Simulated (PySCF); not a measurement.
C6H11P

Input

```
{"job": {"kind": "nmr", "xc": "PBE0", "basis": "pcSseg-1", "pop": false}, "charge": 0, "multiplicity": 1}
C     -2.626800     1.753500    -0.320500
C     -2.372900     0.589400    -0.202000
C     -2.065600    -0.814900    -0.075500
P     -0.835100    -1.377300    -1.377500
C      0.760300    -0.967200    -0.506300
C      1.065700     0.527000    -0.548800
C      2.448900     0.831500     0.013500
H     -2.855400     2.772800    -0.413700
H     -1.672700    -1.027100     0.924200
H     -2.980300    -1.395700    -0.233400
H     -0.854200    -2.710500    -0.932900
H      0.730600    -1.324600     0.527900
H      1.546900    -1.517700    -1.032200
H      1.006600     0.874500    -1.583600
H      0.308300     1.070200     0.021400
H      2.646100     1.900200    -0.020000
H      3.216700     0.321100    -0.564800
H      2.524300     0.501000     1.047700
```

Run with:

```sh
OMP_NUM_THREADS=1 python probes_run.py task.json out
```

Geometry: GFN2-xTB, NEB image 0 of 0 to 8.

These are results of PBE0/pcSseg-1, SCF density, gas phase, non-relativistic (PySCF), not measurements.

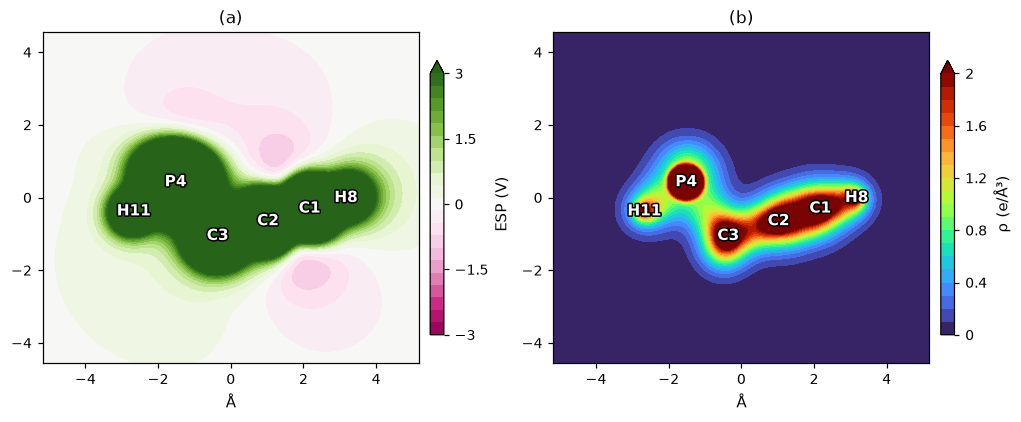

Figure 1. (a) electrostatic potential; (b) electron density on the plane of atoms C2, C3 and P4.

Question: Interpret the plot.

Answer:
- The plane passes through C, P and H nuclei.
- C–C (1.20 Å): ρ is about 2.8 e/Å³ halfway.
- C–P (1.88 Å): the density is about 1 e/Å³ at the midpoint.
- C–H (1.05 Å): ρ is about 2.1 e/Å³ halfway.
- P–H (1.41 Å): ρ at the midpoint is about 1.1 e/Å³.
- In this plane, outside the dense part of the molecule, the potential is most negative (−1.0 V) near C1.

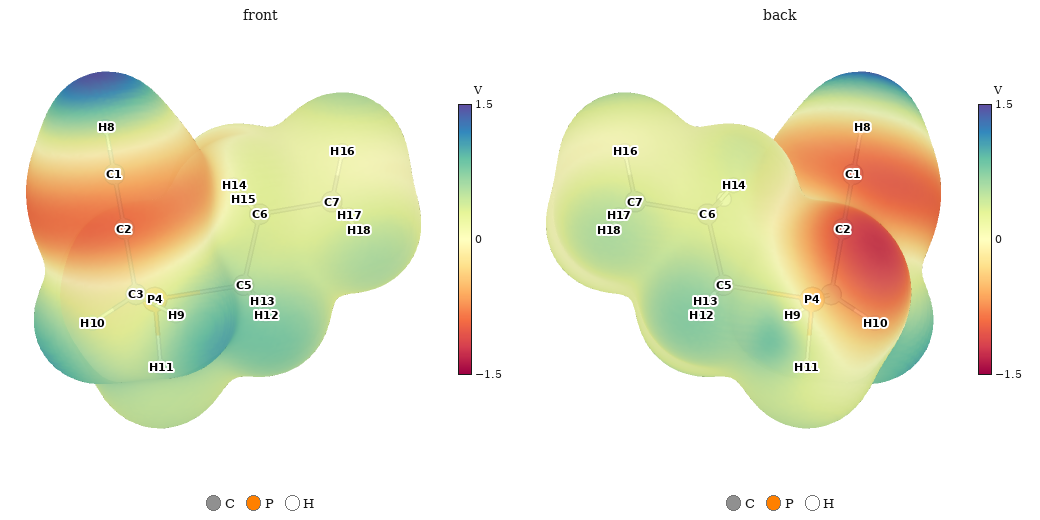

Figure 2. The electrostatic potential painted on the density surface at 0.002 e/bohr³, seen from the front and from behind; red is negative and blue positive.

Question: Which sites attract a positive test charge, and which a negative one?

Answer: A positive charge is drawn to the negative regions and a negative charge to the positive ones. The most negative region (about −1.2 V) lies over P4, the most positive (about +1.4 V) over H8.

Question: What dipole moment does the calculation give?

Answer: Its dipole moment is 1.40 D.

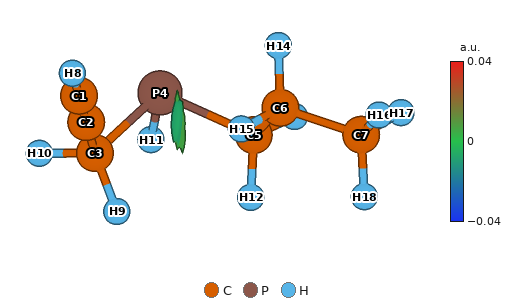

Figure 3. Non-covalent interaction (NCI) plot: the surface where the reduced density gradient is 0.5, for densities under 0.05 a.u., coloured by sign(λ₂)ρ; seen from one side.

Question: Which non-covalent interactions does the plot reveal?

Answer: Between H15 and C6 on one side and C2 on the other: a weak contact, attractive (blue-green) on one side and crowded (olive to red) on the other.

Run time: the PBE0/pcSseg-1 NMR shielding run behind this (18 atoms in its input) took 29 s (wall time) on one thread of Arm Neoverse V1, with a peak memory of 0.82 GiB. The host was shared with other jobs.
